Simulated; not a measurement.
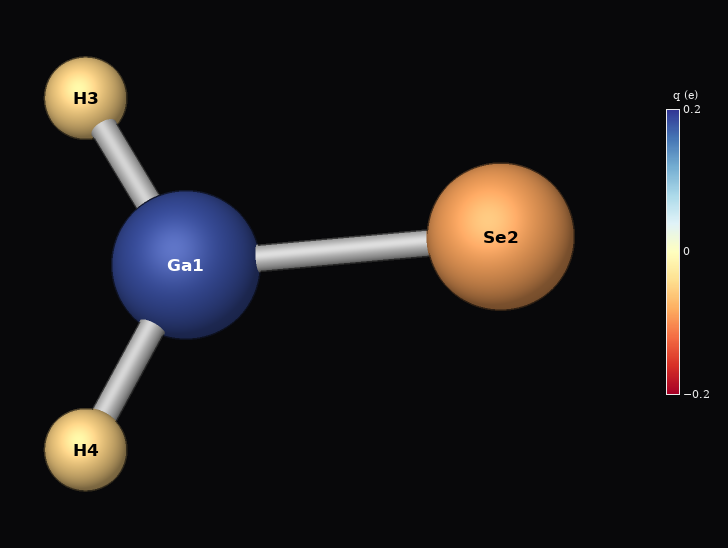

Atoms are coloured by their Mulliken charges. Charge 0, doublet. The geometry was computed by an optimisation with PBE-D4/def2-SVP. No frequency run is at hand to confirm it as a minimum. Properties computed with UKS PBE-D4/def2-SVP.

List the Mulliken charges.

| atom | value (e) |
| --- | --- |
| Ga1 | 0.18 |
| Se2 | −0.09 |
| H3 | −0.05 |
| H4 | −0.05 |

Mulliken values depend strongly on the basis set and can even reverse the polarity of a bond.

Cost: the run behind this (4 atoms in its input) took 13 s (wall time) on 2 threads of Arm Neoverse V1. The host was shared with other jobs. The program was a development build.
